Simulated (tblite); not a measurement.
# Run report: C$_{7}$H$_{10}$Ge, saddle-point search

- system: C$_{7}$H$_{10}$Ge
- method: GFN2-xTB saddle search (eigenvector following) and harmonic vibrations, gas phase (tblite 0.8.0)

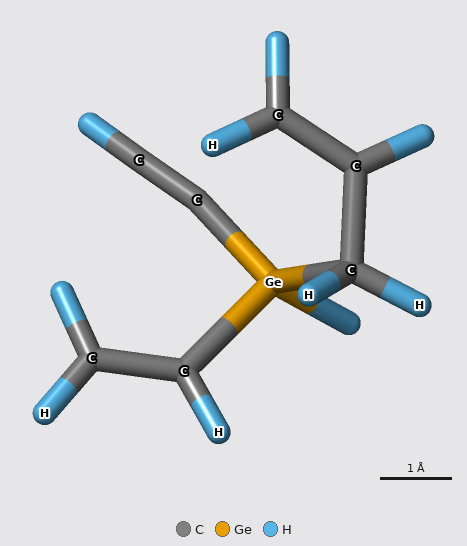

The starting structure (stick view, seen at a tilt). Sticks mark near contacts. Bond lengths as drawn: C–C 1.21 to 1.48 Å, C–Ge 1.92 to 2.11 Å, C–H 1.06 to 1.09 Å and Ge–H 1.50 Å.

**Input**
```
{"job": {"xc": "GFN2-xTB", "basis": "xTB", "kind": "saddle"}, "charge": 0, "multiplicity": 1}
C     -1.387489     2.811484    -0.068050
C     -0.775985     1.832467    -0.432820
Ge    -0.074720     0.052948    -0.964164
C     -1.461707    -1.174498    -0.444727
C     -2.403707    -0.916002     0.440398
C      1.726206     0.517854     1.240884
C      2.242878    -0.111862     0.195036
C      1.515588    -1.229825    -0.445397
H     -1.911111     3.684720     0.236249
H      0.178521     0.148689    -2.444177
H     -1.355632    -2.130037    -0.938110
H     -2.402013     0.027075     0.966201
H     -3.209021    -1.603624     0.630214
H      0.902156     0.076334     1.783119
H      2.106291     1.458897     1.583200
H      3.091310     0.297967    -0.331935
H      2.060120    -1.741540    -1.240944
H      1.158314    -2.001047     0.235022
```

The first line tells a small driver script what to run in tblite; the rest is the geometry in Å.

Hardware: 1 CPU thread, shared host.

Command:
```bash
OMP_NUM_THREADS=1 python <driver script> task.json out
```

**What the program printed**
```
step      E/eV     max force
  0    -593.15263   0.6302
  1    -593.37742   0.5193
  2    -593.55822   0.4308
  3    -593.73049   0.3588
  4    -593.86534   0.3241
  5    -593.96629   0.4118
  6    -594.05886   0.2217
  7    -594.12654   0.2878
  8    -594.16657   0.5435
  9    -594.14981   0.1452
 10    -594.17306   0.4210
 11    -594.16036   0.1199
 12    -594.17312   0.1054
 13    -594.18947   0.1109
 14    -594.20341   0.1323
 15    -594.21477   0.1221
 16    -594.22624   0.1146
 17    -594.23659   0.2288
 18    -594.23136   0.0738
 19    -594.23675   0.0834
 20    -594.24063   0.0904
 21    -594.24285   0.0574
 22    -594.24488   0.0737
 23    -594.24705   0.0756
 24    -594.24893   0.0624
 25    -594.24937   0.2583
 26    -594.25000   0.0442
 27    -594.25117   0.0467
 28    -594.25209   0.0611
 29    -594.25286   0.0620
 30    -594.25333   0.0663
 31    -594.25370   0.0269
 32    -594.25376   0.0128
 33    -594.25377   0.0041
 34    -594.25377   0.0014
lowest wavenumbers (cm-1): -39.2 45.9 63.4 81.0 93.0 135.0
```

**Trajectory as extended XYZ (Å, eV, eV/Å), 12 frames, from step=0 to step=34**
```
18
Properties=species:S:1:pos:R:3:forces:R:3 step=0 energy=-593.15263
C    -1.3875    2.8115   -0.0680    0.3360  -0.5070  -0.1650
C    -0.7760    1.8325   -0.4328    0.2240  -0.1210   0.2450
Ge   -0.0747    0.0529   -0.9642    0.1010  -0.4060  -0.3970
C    -1.4617   -1.1745   -0.4447   -0.2670  -0.0140  -0.2410
C    -2.4037   -0.9160    0.4404   -0.1310  -0.0440  -0.0550
C     1.7262    0.5179    1.2409    0.3500   0.0420   0.3320
C     2.2429   -0.1119    0.1950    0.2380   0.1440   0.2730
C     1.5156   -1.2298   -0.4454   -0.3570   0.4230  -0.1220
H    -1.9111    3.6847    0.2362    0.2000  -0.2640  -0.1400
H     0.1785    0.1487   -2.4442   -0.2540   0.2510  -0.4040
H    -1.3556   -2.1300   -0.9381   -0.3590  -0.1530   0.0060
H    -2.4020    0.0271    0.9662   -0.2140   0.0070  -0.1060
H    -3.2090   -1.6036    0.6302   -0.0130  -0.1220   0.3310
H     0.9022    0.0763    1.7831   -0.0380   0.1420   0.0160
H     2.1063    1.4589    1.5832    0.2000   0.0100   0.3140
H     3.0913    0.2980   -0.3319    0.0930   0.0270  -0.0360
H     2.0601   -1.7415   -1.2409   -0.0990   0.3760  -0.0640
H     1.1583   -2.0010    0.2350   -0.0090   0.2100   0.2140
18
Properties=species:S:1:pos:R:3:forces:R:3 step=3 energy=-593.73049
C    -1.2569    2.7170   -0.0977    0.1640  -0.2360  -0.0610
C    -0.6534    1.7168   -0.4018    0.0660  -0.1350   0.0400
Ge   -0.1152   -0.0435   -1.0197   -0.0690  -0.1660  -0.2060
C    -1.5677   -1.2123   -0.5020   -0.1680  -0.0860  -0.1360
C    -2.5069   -0.9290    0.3817   -0.0620  -0.0290  -0.0350
C     1.8505    0.5097    1.3507    0.1860  -0.0560   0.0080
C     2.2521   -0.0002    0.1938    0.0530   0.2410   0.1950
C     1.5048   -1.1274   -0.4112   -0.0910   0.1960  -0.0250
H    -1.7583    3.6111    0.1706    0.1800  -0.1710  -0.0410
H     0.0745    0.1247   -2.5101   -0.1740   0.0640  -0.1860
H    -1.4979   -2.1926   -0.9535   -0.2600  -0.1170  -0.0160
H    -2.5331    0.0288    0.8801   -0.0760   0.0020  -0.1180
H    -3.2918   -1.6272    0.6237   -0.0030  -0.0610   0.1760
H     1.1219   -0.0285    1.9497    0.1290   0.2160  -0.0750
H     2.1827    1.4641    1.7088    0.2610  -0.0400   0.2430
H     2.9619    0.5075   -0.4560   -0.0510  -0.0440   0.2540
H     2.0214   -1.6344   -1.2270   -0.0250   0.2110  -0.0050
H     1.2115   -1.8847    0.3200   -0.0590   0.2110  -0.0120
18
Properties=species:S:1:pos:R:3:forces:R:3 step=6 energy=-594.05886
C    -1.1015    2.6434   -0.0936    0.0790  -0.1270  -0.0290
C    -0.5780    1.5977   -0.3859   -0.1050   0.0380  -0.0180
Ge   -0.1788   -0.1469   -1.0656   -0.0500  -0.0710  -0.1000
C    -1.6613   -1.2884   -0.5141   -0.0960  -0.0790  -0.0570
C    -2.6249   -0.9604    0.3302    0.0050  -0.0170  -0.0360
C     1.9158    0.5496    1.4057    0.0960  -0.0060  -0.0120
C     2.2497    0.1045    0.2036   -0.0040   0.1650   0.1480
C     1.5218   -1.0264   -0.4228   -0.0390   0.1080  -0.0230
H    -1.5278    3.5722    0.1727    0.1220  -0.0670   0.0260
H    -0.0961    0.0730   -2.5648   -0.0880  -0.0670  -0.0610
H    -1.6198   -2.2947   -0.9116   -0.1080  -0.0620  -0.0180
H    -2.6883    0.0234    0.7727    0.0310  -0.0300  -0.0970
H    -3.3994   -1.6607    0.6076    0.0050   0.0100   0.0670
H     1.2028    0.0000    2.0101    0.1140   0.1590  -0.0570
H     2.3052    1.4649    1.8162    0.1420  -0.1150   0.0900
H     2.9416    0.6454   -0.4353   -0.0340  -0.0510   0.1680
H     2.0737   -1.5023   -1.2338   -0.0360   0.1270   0.0040
H     1.2654   -1.7944    0.3087   -0.0350   0.0850   0.0040
18
Properties=species:S:1:pos:R:3:forces:R:3 step=9 energy=-594.14981
C    -1.0656    2.6458   -0.0773    0.0610  -0.0840  -0.0150
C    -0.6097    1.5710   -0.3736   -0.1120   0.0560  -0.0260
Ge   -0.2256   -0.1645   -1.0713   -0.0330  -0.0340  -0.0500
C    -1.7018   -1.3372   -0.5503   -0.0320  -0.0300  -0.0220
C    -2.6625   -1.0171    0.3001    0.0040  -0.0270  -0.0280
C     1.9656    0.5977    1.4109    0.0660   0.0520   0.0570
C     2.2671    0.1264    0.2128   -0.0090   0.0870   0.0380
C     1.4914   -0.9795   -0.4059   -0.0110   0.0700  -0.0050
H    -1.4316    3.5973    0.1946    0.0790  -0.0500   0.0380
H    -0.1373    0.0729   -2.5670   -0.0650  -0.0760  -0.0510
H    -1.6574   -2.3433   -0.9462   -0.0510  -0.0600  -0.0300
H    -2.7338   -0.0300    0.7295    0.0290   0.0180  -0.0340
H    -3.4236   -1.7232    0.5987   -0.0130   0.0070   0.0160
H     1.2015    0.1162    2.0056    0.0610   0.0970   0.0100
H     2.4391    1.4678    1.8349    0.0690  -0.1260   0.0210
H     3.0159    0.6044   -0.4074   -0.0170  -0.0210   0.0690
H     2.0286   -1.4632   -1.2216   -0.0050   0.0670   0.0130
H     1.2395   -1.7416    0.3334   -0.0220   0.0550  -0.0010
18
Properties=species:S:1:pos:R:3:forces:R:3 step=12 energy=-594.17312
C    -1.0480    2.6353   -0.0827    0.0350  -0.0550  -0.0080
C    -0.6222    1.5514   -0.3873   -0.0770   0.0320  -0.0400
Ge   -0.2368   -0.1829   -1.0833   -0.0300  -0.0250  -0.0410
C    -1.7100   -1.3546   -0.5491   -0.0280  -0.0310  -0.0160
C    -2.6708   -1.0110    0.2922    0.0020  -0.0160  -0.0210
C     1.9746    0.5904    1.4307    0.0450   0.0170   0.0210
C     2.2542    0.1490    0.2165   -0.0080   0.0520   0.0400
C     1.4938   -0.9617   -0.4121   -0.0150   0.0520  -0.0010
H    -1.3953    3.5912    0.1951    0.0640  -0.0240   0.0440
H    -0.1613    0.0469   -2.5808   -0.0530  -0.0770  -0.0480
H    -1.6710   -2.3683   -0.9271   -0.0400  -0.0370  -0.0200
H    -2.7342   -0.0131    0.6987    0.0240  -0.0060  -0.0310
H    -3.4376   -1.7044    0.6059   -0.0090   0.0100   0.0070
H     1.2291    0.0934    2.0337    0.0360   0.0620   0.0220
H     2.4531    1.4519    1.8617    0.0830  -0.0540   0.0360
H     2.9857    0.6488   -0.4057    0.0020  -0.0030   0.0470
H     2.0433   -1.4300   -1.2285   -0.0080   0.0550   0.0120
H     1.2534   -1.7323    0.3221   -0.0230   0.0480  -0.0030
18
Properties=species:S:1:pos:R:3:forces:R:3 step=15 energy=-594.21477
C    -1.0038    2.6271   -0.1076    0.0410  -0.0820  -0.0210
C    -0.6575    1.5237   -0.4420   -0.0630   0.1030  -0.0180
Ge   -0.2695   -0.2169   -1.1158   -0.0120  -0.0090  -0.0280
C    -1.7253   -1.3962   -0.5445   -0.0050  -0.0060  -0.0120
C    -2.6848   -1.0096    0.2791   -0.0080  -0.0080  -0.0040
C     1.9969    0.5671    1.4837    0.0330  -0.0220  -0.0460
C     2.2204    0.1996    0.2327   -0.0120   0.0470   0.0720
C     1.4889   -0.9129   -0.4262   -0.0070   0.0260   0.0020
H    -1.2887    3.5971    0.1915    0.0350  -0.0360   0.0280
H    -0.2231   -0.0301   -2.6215   -0.0260  -0.0650  -0.0260
H    -1.6920   -2.4239   -0.8841   -0.0150  -0.0070  -0.0140
H    -2.7332    0.0076    0.6367   -0.0010  -0.0040  -0.0020
H    -3.4594   -1.6770    0.6268   -0.0080  -0.0050  -0.0040
H     1.2982    0.0272    2.1050    0.0370   0.0310  -0.0040
H     2.4898    1.4110    1.9327    0.0490  -0.0180   0.0180
H     2.9100    0.7554   -0.3907   -0.0140  -0.0070   0.0410
H     2.0639   -1.3432   -1.2462   -0.0100   0.0300   0.0180
H     1.2693   -1.7060    0.2904   -0.0150   0.0330  -0.0020
18
Properties=species:S:1:pos:R:3:forces:R:3 step=18 energy=-594.23136
C    -0.9680    2.6368   -0.1334    0.0220  -0.0560  -0.0160
C    -0.6711    1.5286   -0.4962   -0.0350   0.0640  -0.0110
Ge   -0.2888   -0.2253   -1.1363   -0.0080  -0.0040  -0.0180
C    -1.7294   -1.4076   -0.5332   -0.0070  -0.0030  -0.0060
C    -2.6991   -1.0155    0.2759   -0.0030  -0.0030  -0.0040
C     2.0157    0.5426    1.5177    0.0190  -0.0170  -0.0330
C     2.1956    0.2302    0.2454   -0.0060   0.0300   0.0490
C     1.4805   -0.8807   -0.4335   -0.0050   0.0160   0.0030
H    -1.2177    3.6101    0.1843    0.0200  -0.0220   0.0160
H    -0.2617   -0.0965   -2.6488   -0.0110  -0.0400  -0.0120
H    -1.6829   -2.4421   -0.8510   -0.0120   0.0010  -0.0100
H    -2.7626    0.0084    0.6115   -0.0010  -0.0080  -0.0010
H    -3.4674   -1.6854    0.6331   -0.0050  -0.0020  -0.0030
H     1.3568   -0.0353    2.1474    0.0290   0.0170  -0.0040
H     2.5111    1.3790    1.9784    0.0320  -0.0100   0.0110
H     2.8487    0.8279   -0.3783   -0.0140  -0.0020   0.0250
H     2.0700   -1.2890   -1.2543   -0.0060   0.0170   0.0120
H     1.2702   -1.6864    0.2713   -0.0100   0.0200   0.0020
18
Properties=species:S:1:pos:R:3:forces:R:3 step=21 energy=-594.24285
C    -0.9263    2.6361   -0.1674    0.0120  -0.0440  -0.0170
C    -0.6846    1.5280   -0.5692   -0.0190   0.0530   0.0110
Ge   -0.3093   -0.2425   -1.1635   -0.0010   0.0000  -0.0060
C    -1.7395   -1.4173   -0.5215   -0.0040   0.0000  -0.0030
C    -2.7147   -1.0132    0.2750    0.0000  -0.0010  -0.0020
C     2.0391    0.5098    1.5590    0.0060  -0.0230  -0.0430
C     2.1585    0.2728    0.2634   -0.0020   0.0230   0.0480
C     1.4733   -0.8408   -0.4414    0.0010   0.0040   0.0020
H    -1.1352    3.6100    0.1760    0.0040  -0.0130  -0.0040
H    -0.2961   -0.1903   -2.6814    0.0010  -0.0080   0.0040
H    -1.6890   -2.4582   -0.8181   -0.0050   0.0040  -0.0060
H    -2.7853    0.0170    0.5890    0.0010  -0.0050   0.0010
H    -3.4805   -1.6800    0.6437   -0.0020   0.0000  -0.0030
H     1.4435   -0.1266    2.1956    0.0340   0.0140  -0.0200
H     2.5286    1.3417    2.0350    0.0090  -0.0030   0.0010
H     2.7516    0.9329   -0.3583   -0.0270  -0.0120   0.0250
H     2.0842   -1.2148   -1.2632   -0.0060   0.0040   0.0100
H     1.2817   -1.6647    0.2472   -0.0020   0.0080   0.0020
18
Properties=species:S:1:pos:R:3:forces:R:3 step=24 energy=-594.24893
C    -0.9181    2.6618   -0.2759   -0.0030   0.0060  -0.0010
C    -0.6952    1.5422   -0.6540    0.0030  -0.0090  -0.0030
Ge   -0.3204   -0.2470   -1.1898   -0.0010   0.0040   0.0010
C    -1.7489   -1.4085   -0.5214   -0.0320   0.0040   0.0230
C    -2.6862   -1.0083    0.3223    0.0300  -0.0030  -0.0250
C     2.0534    0.4350    1.6178   -0.0050  -0.0290  -0.0550
C     2.1047    0.3021    0.3026    0.0030   0.0210   0.0560
C     1.4672   -0.8083   -0.4501    0.0110  -0.0010   0.0040
H    -1.1148    3.6458    0.0444   -0.0020  -0.0010  -0.0040
H    -0.3064   -0.2522   -2.7087    0.0020   0.0000   0.0030
H    -1.7315   -2.4413   -0.8504   -0.0060   0.0210   0.0080
H    -2.7251    0.0138    0.6682    0.0050  -0.0200  -0.0100
H    -3.4516   -1.6707    0.6998    0.0000   0.0010  -0.0020
H     1.5505   -0.2896    2.2409    0.0370   0.0290  -0.0390
H     2.5124    1.2664    2.1249   -0.0030  -0.0090  -0.0050
H     2.6077    1.0501   -0.3002   -0.0320  -0.0290   0.0370
H     2.1044   -1.1277   -1.2758   -0.0100   0.0030   0.0170
H     1.2978   -1.6637    0.2053    0.0030   0.0120  -0.0050
18
Properties=species:S:1:pos:R:3:forces:R:3 step=27 energy=-594.25117
C    -0.9270    2.6608   -0.2814   -0.0020   0.0010  -0.0020
C    -0.7010    1.5399   -0.6541    0.0000  -0.0010  -0.0010
Ge   -0.3225   -0.2502   -1.1841   -0.0010   0.0010   0.0010
C    -1.7564   -1.4096   -0.5236   -0.0130   0.0030   0.0100
C    -2.7044   -1.0046    0.3050    0.0120  -0.0020  -0.0110
C     2.0928    0.4254    1.6240   -0.0040  -0.0200  -0.0410
C     2.0986    0.3105    0.3067    0.0040   0.0150   0.0440
C     1.4634   -0.8062   -0.4377    0.0030   0.0010   0.0030
H    -1.1260    3.6456    0.0348   -0.0020   0.0000  -0.0030
H    -0.3002   -0.2567   -2.7027    0.0010   0.0000   0.0010
H    -1.7347   -2.4441   -0.8453   -0.0030   0.0070   0.0020
H    -2.7479    0.0195    0.6433    0.0020  -0.0060  -0.0030
H    -3.4743   -1.6648    0.6771    0.0000   0.0010  -0.0020
H     1.6335   -0.3200    2.2551    0.0240   0.0200  -0.0260
H     2.5479    1.2624    2.1250    0.0010  -0.0040  -0.0010
H     2.5593    1.0784   -0.3038   -0.0190  -0.0190   0.0250
H     2.1010   -1.1284   -1.2617   -0.0030   0.0010   0.0050
H     1.2981   -1.6579    0.2232    0.0010   0.0040  -0.0010
18
Properties=species:S:1:pos:R:3:forces:R:3 step=30 energy=-594.25333
C    -0.9613    2.6684   -0.3066    0.0020  -0.0090  -0.0040
C    -0.7191    1.5442   -0.6589   -0.0020   0.0120   0.0030
Ge   -0.3270   -0.2482   -1.1711   -0.0010   0.0010   0.0010
C    -1.7680   -1.4074   -0.5257   -0.0080   0.0030   0.0060
C    -2.7339   -0.9994    0.2800    0.0070  -0.0030  -0.0060
C     2.1689    0.3999    1.6387   -0.0080  -0.0230  -0.0590
C     2.0969    0.3188    0.3206    0.0050   0.0200   0.0630
C     1.4559   -0.7998   -0.4155    0.0000   0.0010   0.0020
H    -1.1736    3.6557   -0.0069    0.0010  -0.0030  -0.0020
H    -0.2898   -0.2603   -2.6894    0.0000   0.0000   0.0000
H    -1.7375   -2.4439   -0.8399   -0.0010   0.0020   0.0010
H    -2.7871    0.0267    0.6103    0.0010  -0.0020  -0.0010
H    -3.5097   -1.6591    0.6406    0.0010   0.0000  -0.0010
H     1.7745   -0.3761    2.2769    0.0170   0.0270  -0.0330
H     2.6284    1.2382    2.1335    0.0000  -0.0010  -0.0010
H     2.4961    1.1160   -0.2962   -0.0140  -0.0240   0.0300
H     2.0916   -1.1251   -1.2400    0.0000   0.0000   0.0010
H     1.2947   -1.6487    0.2497    0.0000   0.0000   0.0000
18
Properties=species:S:1:pos:R:3:forces:R:3 step=34 energy=-594.25377
C    -0.9748    2.6686   -0.3042    0.0000   0.0000   0.0000
C    -0.7287    1.5437   -0.6510    0.0000   0.0000   0.0000
Ge   -0.3308   -0.2482   -1.1608    0.0000   0.0000   0.0000
C    -1.7781   -1.4094   -0.5336    0.0000   0.0000   0.0000
C    -2.7574   -1.0013    0.2556    0.0000   0.0000   0.0000
C     2.2190    0.3991    1.6379    0.0000  -0.0010  -0.0010
C     2.0976    0.3242    0.3245    0.0000   0.0010   0.0010
C     1.4467   -0.7998   -0.3946    0.0000   0.0000   0.0000
H    -1.1905    3.6563   -0.0086    0.0000   0.0000   0.0000
H    -0.2793   -0.2561   -2.6787    0.0000   0.0000   0.0000
H    -1.7407   -2.4464   -0.8449    0.0000   0.0000   0.0000
H    -2.8177    0.0253    0.5826    0.0000   0.0000   0.0000
H    -3.5375   -1.6618    0.6052    0.0000   0.0000   0.0000
H     1.8596   -0.3851    2.2848    0.0000   0.0010  -0.0010
H     2.6856    1.2408    2.1202    0.0000   0.0000   0.0000
H     2.4636    1.1290   -0.3010    0.0000   0.0000   0.0010
H     2.0797   -1.1397   -1.2157    0.0000   0.0000   0.0000
H     1.2837   -1.6392    0.2822    0.0000   0.0000   0.0000
```

**Key numbers**

- outcome: converged
- total energy: −594.2538 eV
- point group: C1
- wall time: 14 s
- peak memory: 0.2 GiB

Hardware used: one thread of Arm Neoverse N1. The machine was shared with other jobs.
